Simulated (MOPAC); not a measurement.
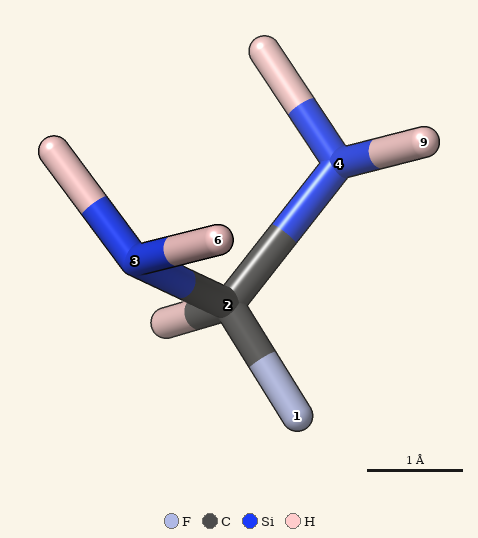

**Figure 1.** The structure as given in the input (stick view, seen at a tilt; atoms are numbered from 1 in the order of the input).

# Run report: CH5FSi2, energy and gradient calculation

CH5FSi2, computed with PM6-D3H4, closed shell, dispersion D3H4 (MOPAC 23.2.5).

The geometry comes from this level: GFN2-xTB.

**Output**
```
MOPAC v23.2.5
PM6-D3H4 CALCULATION RESULTS

 *  PM6-D3H4   - CORRECT DISPERSION AND HYDROGEN BOND TERMS USING THE D3H4 METHOD
 *  1SCF       - DO 1 SCF AND THEN STOP
 *  THREADS=1  - MULTI-THREADING NOT USED
 *  AUX        - OUTPUT AUXILIARY INFORMATION
 *  GRADIENTS  - ALL GRADIENTS TO BE PRINTED
 *  DISP       - PRINT DISPERSION AND HYDROGEN BOND ENERGIES
 *  BONDS      - FINAL BOND-ORDER MATRIX TO BE PRINTED
PM6-D3H4 1SCF BONDS GRADIENTS DISP THREADS=1 AUX(PRECISION=6)
 CH5FSi2 charge 0

   ATOM   CHEMICAL          X               Y               Z
  NUMBER   SYMBOL      (ANGSTROMS)     (ANGSTROMS)     (ANGSTROMS)

     1       F         -1.40276000  *   0.90847000  *  -1.28187000  *
     2       C         -0.41468000  *   0.01567000  *  -0.88015000  *
     3      Si          1.15032000  *   0.94683000  *  -0.30927000  *
     4      Si         -0.97000000  *  -0.96981000  *   0.65483000  *
     5       H         -0.22398000  *  -0.62853000  *  -1.74302000  *
     6       H          0.88515000  *   1.83364000  *   0.81721000  *
     7       H          2.21475000  *  -0.00951000  *  -0.02226000  *
     8       H          0.02290000  *  -1.99138000  *   0.97246000  *
     9       H         -1.26171000  *  -0.10537000  *   1.79206000  *

          CARTESIAN COORDINATES

    NO.       ATOM           X           Y           Z

     1         F         -1.4028      0.9085     -1.2819
     2         C         -0.4147      0.0157     -0.8801
     3        Si          1.1503      0.9468     -0.3093
     4        Si         -0.9700     -0.9698      0.6548
     5         H         -0.2240     -0.6285     -1.7430
     6         H          0.8851      1.8336      0.8172
     7         H          2.2147     -0.0095     -0.0223
     8         H          0.0229     -1.9914      0.9725
     9         H         -1.2617     -0.1054      1.7921

           Empirical Formula: C H5 F Si2  =     9 atoms

      MOLECULAR POINT GROUP   :   Cs

      RHF CALCULATION, NO. OF DOUBLY OCCUPIED LEVELS = 12

 -------------------------------------------------------------------------------
 PM6-D3H4 1SCF BONDS GRADIENTS DISP THREADS=1 AUX(PRECISION=6)
 CH5FSi2 charge 0

     1SCF WAS SPECIFIED, SO BFGS WAS NOT USED
     SCF FIELD WAS ACHIEVED

                              PM6-D3H4 CALCULATION

          FINAL HEAT OF FORMATION =         51.41041 KCAL/MOL =     215.10116 KJ/MOL

          TOTAL ENERGY            =     -18520.73880 KCAL/MOL = ELECTRONIC ENERGY + CORE-CORE REPULSION
          ENERGY OF ATOMS         =      18572.44364 KCAL/MOL
                              SUM =         51.70484 KCAL/MOL
          DISPERSION ENERGY       =         -0.49842 KCAL/MOL
          H - H CORRECTION ENERGY =          0.20399 KCAL/MOL
                              SUM =         51.41041 KCAL/MOL = FINAL HEAT OF FORMATION

          TOTAL ENERGY            =       -803.13525 EV
          ELECTRONIC ENERGY       =      -2031.43157 EV
          CORE-CORE REPULSION     =       1228.29632 EV
          COSMO AREA              =        135.70 SQUARE ANGSTROMS
          COSMO VOLUME            =        133.58 CUBIC ANGSTROMS

          GRADIENT NORM           =         51.87390          =       17.29130 PER ATOM
          IONIZATION POTENTIAL    =          6.305076 EV
          HOMO LUMO ENERGIES (EV) =         -6.305 -2.503
          NO. OF FILLED LEVELS    =         12
          MOLECULAR WEIGHT        =         92.2199         POINT GROUP:  Cs

          MOLECULAR DIMENSIONS (Angstroms)

            Atom       Atom       Distance
            H     8    F     1     3.94001
            H     7    H     9     3.91975
            H     5    H     6     3.71804

          SCF CALCULATIONS        =          1

          WALL-CLOCK TIME         =      0.016 SECONDS
          COMPUTATION TIME        =      0.011 SECONDS

          LARGEST ATOMIC GRADIENTS

          Atom     Label                     Cartesian Gradients           Cartesian Coordinates       |Gradient|
                                           X          Y          Z        X          Y          Z

             2       C                  12.202    -18.745     -9.832   -0.41468    0.01567   -0.88015     24.432
             5       H                  -3.506     11.187     14.568   -0.22398   -0.62853   -1.74302     18.699
             3      Si                   4.719     -4.478     16.049    1.15032    0.94683   -0.30927     17.317
             4      Si                  11.123      1.447     12.794   -0.97000   -0.96981    0.65483     17.014
             6       H                   2.898     -9.799    -12.355    0.88515    1.83364    0.81721     16.033
             9       H                   3.268     -9.361    -12.460   -1.26171   -0.10537    1.79206     15.923
             7       H                 -10.769     11.184     -2.870    2.21475   -0.00951   -0.02226     15.789
             8       H                 -11.218     10.554     -2.567    0.02290   -1.99138    0.97246     15.615
             1       F                  -8.717      8.009     -3.326   -1.40276    0.90847   -1.28187     12.296

       FINAL  POINT  AND  DERIVATIVES

   PARAMETER     ATOM    TYPE            VALUE        GRADIENT
      1          1  F    CARTESIAN X    -1.402760     -8.717302  KCAL/ANGSTROM
      2          1  F    CARTESIAN Y     0.908470      8.008628  KCAL/ANGSTROM
      3          1  F    CARTESIAN Z    -1.281870     -3.325987  KCAL/ANGSTROM
      4          2  C    CARTESIAN X    -0.414680     12.202182  KCAL/ANGSTROM
      5          2  C    CARTESIAN Y     0.015670    -18.744969  KCAL/ANGSTROM
      6          2  C    CARTESIAN Z    -0.880150     -9.832070  KCAL/ANGSTROM
      7          3 Si    CARTESIAN X     1.150320      4.719349  KCAL/ANGSTROM
      8          3 Si    CARTESIAN Y     0.946830     -4.477588  KCAL/ANGSTROM
      9          3 Si    CARTESIAN Z    -0.309270     16.048820  KCAL/ANGSTROM
     10          4 Si    CARTESIAN X    -0.970000     11.122950  KCAL/ANGSTROM
     11          4 Si    CARTESIAN Y    -0.969810      1.447484  KCAL/ANGSTROM
     12          4 Si    CARTESIAN Z     0.654830     12.793533  KCAL/ANGSTROM
     13          5  H    CARTESIAN X    -0.223980     -3.506054  KCAL/ANGSTROM
     14          5  H    CARTESIAN Y    -0.628530     11.187402  KCAL/ANGSTROM
     15          5  H    CARTESIAN Z    -1.743020     14.567803  KCAL/ANGSTROM
     16          6  H    CARTESIAN X     0.885150      2.897747  KCAL/ANGSTROM
     17          6  H    CARTESIAN Y     1.833640     -9.799150  KCAL/ANGSTROM
     18          6  H    CARTESIAN Z     0.817210    -12.354895  KCAL/ANGSTROM
     19          7  H    CARTESIAN X     2.214750    -10.768732  KCAL/ANGSTROM
     20          7  H    CARTESIAN Y    -0.009510     11.184467  KCAL/ANGSTROM
     21          7  H    CARTESIAN Z    -0.022260     -2.869805  KCAL/ANGSTROM
     22          8  H    CARTESIAN X     0.022900    -11.217769  KCAL/ANGSTROM
     23          8  H    CARTESIAN Y    -1.991380     10.554255  KCAL/ANGSTROM
     24          8  H    CARTESIAN Z     0.972460     -2.567491  KCAL/ANGSTROM
     25          9  H    CARTESIAN X    -1.261710      3.267628  KCAL/ANGSTROM
     26          9  H    CARTESIAN Y    -0.105370     -9.360530  KCAL/ANGSTROM
     27          9  H    CARTESIAN Z     1.792060    -12.459908  KCAL/ANGSTROM

   ATOM   CHEMICAL          X               Y               Z
  NUMBER   SYMBOL      (ANGSTROMS)     (ANGSTROMS)     (ANGSTROMS)

     1       F         -1.40276000  *   0.90847000  *  -1.28187000  *
     2       C         -0.41468000  *   0.01567000  *  -0.88015000  *
     3      Si          1.15032000  *   0.94683000  *  -0.30927000  *
     4      Si         -0.97000000  *  -0.96981000  *   0.65483000  *
     5       H         -0.22398000  *  -0.62853000  *  -1.74302000  *
     6       H          0.88515000  *   1.83364000  *   0.81721000  *
     7       H          2.21475000  *  -0.00951000  *  -0.02226000  *
     8       H          0.02290000  *  -1.99138000  *   0.97246000  *
     9       H         -1.26171000  *  -0.10537000  *   1.79206000  *

                             CARTESIAN COORDINATES

   1    F       -1.402760000     0.908470000    -1.281870000
   2    C       -0.414680000     0.015670000    -0.880150000
   3   Si        1.150320000     0.946830000    -0.309270000
   4   Si       -0.970000000    -0.969810000     0.654830000
   5    H       -0.223980000    -0.628530000    -1.743020000
   6    H        0.885150000     1.833640000     0.817210000
   7    H        2.214750000    -0.009510000    -0.022260000
   8    H        0.022900000    -1.991380000     0.972460000
   9    H       -1.261710000    -0.105370000     1.792060000

           Empirical Formula: C H5 F Si2  =     9 atoms

      MOLECULAR POINT GROUP   :   Cs

                  EIGENVALUES
 -41.40673 -24.80994 -18.67156 -18.05008 -16.79921 -16.30723 -15.19945 -12.53695
 -12.00764 -11.82025 -10.67020  -6.30508  -2.50252  -0.19423  -0.07450   0.63858
   0.83596   0.84656   1.05415   1.53045   1.84160   2.05078   2.09647   3.06015
   3.10064   3.44216   4.02375   4.29364   4.36602   4.47666   5.53226

              NET ATOMIC CHARGES AND DIPOLE CONTRIBUTIONS

  ATOM NO.   TYPE          CHARGE      No. of ELECS.   s-Pop       p-Pop       d-Pop
    1          F          -0.122560        7.1226     1.97322     5.14934
    2          C          -0.359105        4.3591     1.15539     3.20371
    3         Si           0.077780        3.9222     1.41721     2.20072     0.30430
    4         Si           0.082220        3.9178     1.41499     2.19805     0.30474
    5          H           0.190003        0.8100     0.81000
    6          H           0.033079        0.9669     0.96692
    7          H           0.032595        0.9674     0.96741
    8          H           0.032754        0.9672     0.96725
    9          H           0.033234        0.9668     0.96677
 DIPOLE           X         Y         Z       TOTAL
 POINT-CHG.     1.673    -1.205     1.391     2.487
 HYBRID        -0.324     0.243    -0.206     0.455
 SUM            1.348    -0.962     1.184     2.036

          ATOMIC ORBITAL ELECTRON POPULATIONS

     Atom    s        px        py        pz      x^2-y^2     xz        z^2       yz        xy
    1  F   1.97322   1.57351   1.65816   1.91767
    2  C   1.15539   0.99828   1.01749   1.18794
    3 Si   1.41721   0.58651   0.71275   0.90145   0.03317   0.02920   0.05249   0.07397   0.11546
    4 Si   1.41499   0.79900   0.68134   0.71770   0.00573   0.03282   0.07121   0.12353   0.07145
    5  H   0.81000
    6  H   0.96692
    7  H   0.96741
    8  H   0.96725
    9  H   0.96677

          BONDING CONTRIBUTION OF EACH M.O.

  0.1689  1.8019  1.5975  1.2856  0.9098  0.4322  1.4733  1.9852  1.8065  2.1165
  1.8243  1.7144 -1.7647 -0.8716 -0.6746 -0.6812 -0.4556 -0.5205 -0.8594 -0.2582
 -0.0708 -0.0591 -0.0763 -1.0881 -0.7091 -1.5414 -1.3029 -1.3818 -1.4663 -1.4654
 -1.8688

            (VALENCIES)   BOND ORDERS

     1  F     (1.016)     2  C 0.956     4 Si 0.022     3 Si 0.022

     2  C     (3.873)     1  F 0.956     4 Si 0.956     3 Si 0.953     5  H 0.922     9  H 0.023     6  H 0.023
                          8  H 0.021     7  H 0.021

     3 Si     (3.632)     2  C 0.953     7  H 0.935     6  H 0.935     4 Si 0.726     9  H 0.023     1  F 0.022
                          8  H 0.021     5  H 0.017

     4 Si     (3.635)     2  C 0.956     8  H 0.935     9  H 0.935     3 Si 0.726     6  H 0.023     1  F 0.022
                          7  H 0.021     5  H 0.017

     5  H     (0.964)     2  C 0.922     4 Si 0.017     3 Si 0.017

     6  H     (0.999)     3 Si 0.935     4 Si 0.023     2  C 0.023     7  H 0.015

     7  H     (0.999)     3 Si 0.935     4 Si 0.021     2  C 0.021     6  H 0.015

     8  H     (0.999)     4 Si 0.935     2  C 0.021     3 Si 0.021     9  H 0.015

     9  H     (0.999)     4 Si 0.935     3 Si 0.023     2  C 0.023     8  H 0.015

 *                    *
 * JOB ENDED NORMALLY *
 *                    *

 TOTAL JOB TIME:             0.02 SECONDS

 == MOPAC DONE ==
```

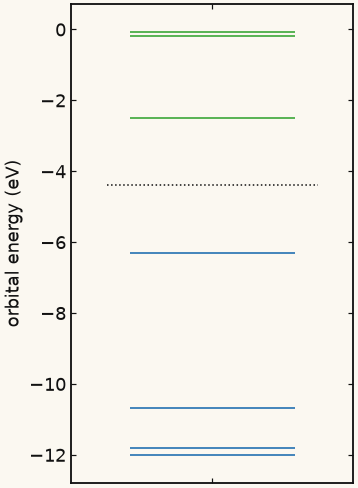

**Figure 2.** Orbital energies near the frontier; the dotted line parts filled from empty levels, and levels within 0.02 eV of each other stand side by side. Highest filled −6.31 eV, lowest empty −2.50 eV, 3.81 eV apart.

This output came from the following input.

**Input file (input.mop)**
```
PM6-D3H4 1SCF BONDS GRADIENTS DISP THREADS=1 AUX(PRECISION=6)
CH5FSi2 charge 0

F     -1.402760 1     0.908470 1    -1.281870 1
C     -0.414680 1     0.015670 1    -0.880150 1
Si     1.150320 1     0.946830 1    -0.309270 1
Si    -0.970000 1    -0.969810 1     0.654830 1
H     -0.223980 1    -0.628530 1    -1.743020 1
H      0.885150 1     1.833640 1     0.817210 1
H      2.214750 1    -0.009510 1    -0.022260 1
H      0.022900 1    -1.991380 1     0.972460 1
H     -1.261710 1    -0.105370 1     1.792060 1
```

Command:
```bash
mopac input.mop
```

**Key numbers**

```tsv
quantity	value
outcome	converged
total energy	−29.514676 hartree
dispersion energy	−0.000794 hartree
heat of formation	51.41 kcal/mol
basis functions	31
largest force	1.059 eV/Å
HOMO	−6.30 eV
LUMO	−2.50 eV
dipole moment	2.04 D
hardware	1 thread of AMD EPYC (Zen 5), 64 GiB of memory available, shared host
peak memory	0.12 GiB
```

MOPAC's energies along a path are heats of formation.
